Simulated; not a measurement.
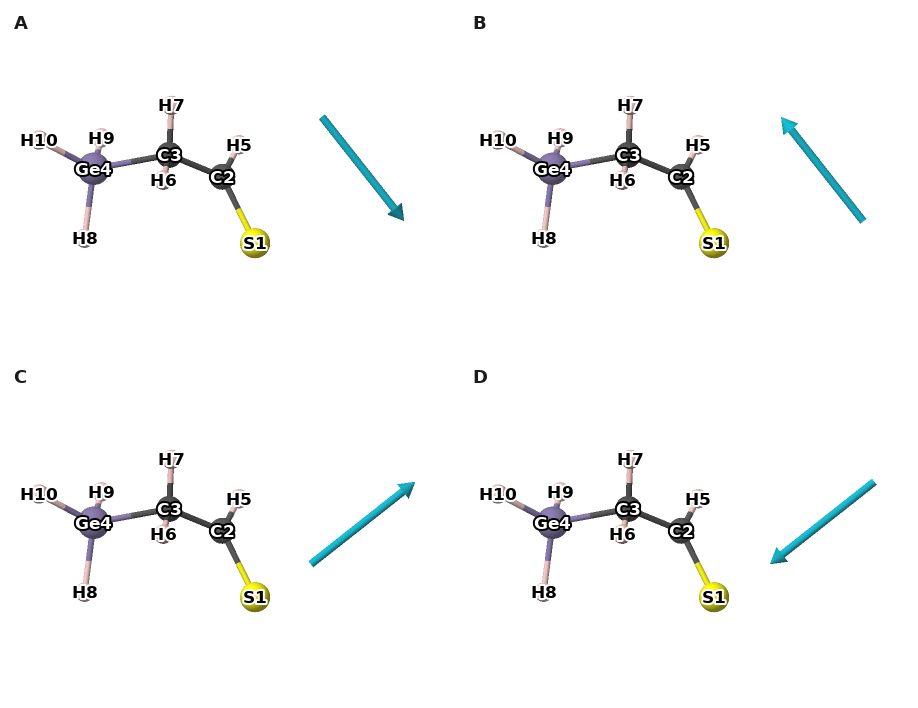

The same molecule four times, each with an arrow. The geometry was computed by an optimisation with PBE0-D4/def2-TZVP. No frequency run is at hand to confirm it as a minimum. Method: RKS PBE0-D4/def2-TZVP.

Which arrow points along the dipole moment, from the negative to the positive end?

B. The dipole moment is 2.79 D; it points from the side of S1 to the side of H10 (the outermost atoms at the two ends).

A run of the PBE0-D4/def2-TZVP relaxation behind this (10 atoms in its input) took 41 s of wall time on 4 threads of Arm Neoverse N1. The host was shared, so the time is rough. The program was a development build.
